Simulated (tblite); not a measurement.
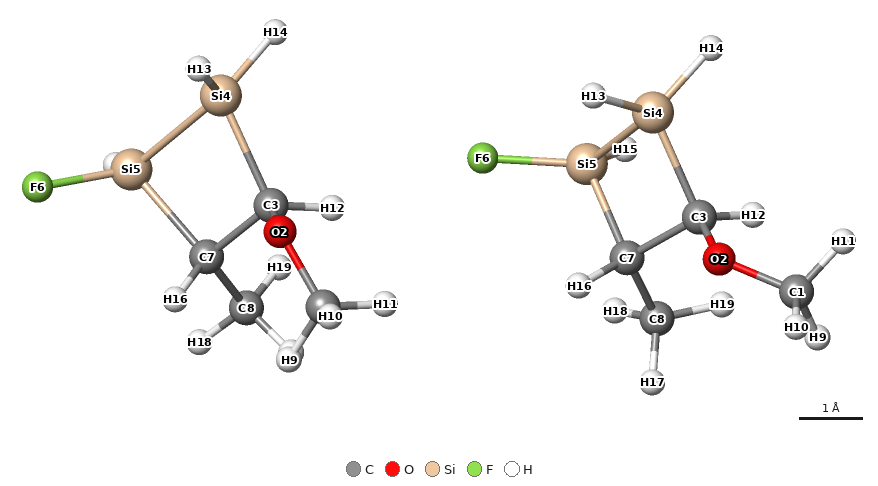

Two geometries of C₄H₁₁FOSi₂, drawn at one scale. One is the start of a relaxation, the other its converged end. A ball-and-stick model, seen from a free direction.

Level of theory: tblite, GFN2-xTB geometry optimisation, gas phase. 

Which of the two is the end point?

Answer. The left one is the relaxed one. The atom that moves furthest after the best rigid fit is H9 (1.56 Å). By element the largest moves are H 1.56 Å, F 0.85 Å, C 0.63 Å, O 0.47 Å, Si 0.34 Å. Some distances before and after: Si4–Si5 2.214 → 2.320 Å, C3–Si4 1.844 → 1.942 Å, O2–C3 1.333 → 1.416 Å, Si5–C7 1.868 → 1.933 Å. Among the angles between lasting bonds that change: Si4–Si5–H15 116.4° → 131.7°, F6–Si5–H15 115.2° → 99.9°, Si5–Si4–H13 109.2° → 123.2°. Among other motions, torsion angles change about O2–C3 by about 50°, C7–C8 by about 30°, C3–C7 by about 25°. Over 205 geometry steps the energy falls by 126.2 kJ/mol. Cost: 3 s on 1 thread of Arm Neoverse N1, on a shared host.
